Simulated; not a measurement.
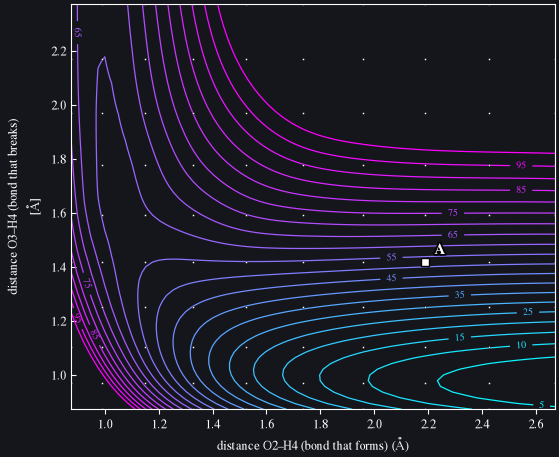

The reacting system AlH3O2. First axis: distance O2–H4 (bond that forms). Second axis: distance O3–H4 (bond that breaks). Relaxed at each point: all other coordinates. The grid has 10 × 10 points. Points are written as (first, second). Energies are in kcal/mol, from the lowest grid point. The reference is spin-restricted, so regions where a bond is pulled apart into radicals lie too high. These are results of RKS PBE0-D4/def2-SVP, not measurements.

In the figure: contour lines labelled in kcal/mol (none above 100), dots at the grid points, the point A. Between grid points the surface is interpolated.

Which way does the force act at A, and how strong is it?

A, at (2.188 Å, 1.417 Å), is not a stationary point. The computed force is 4.7 kcal/mol for each Å towards larger values of the first coordinate and 132 kcal/mol for each Å towards smaller values of the second coordinate.

The run behind this (6 atoms in its input) needed 14 min (wall time) on one thread of Intel Xeon 6975P-C (Granite Rapids). Command: `dft run input.yaml --threads 1 --pin off --max-ram 2560MiB --backend cpu --events-out ev --progress --plain --runs-dir out`. The host was shared, and the program was a development build.
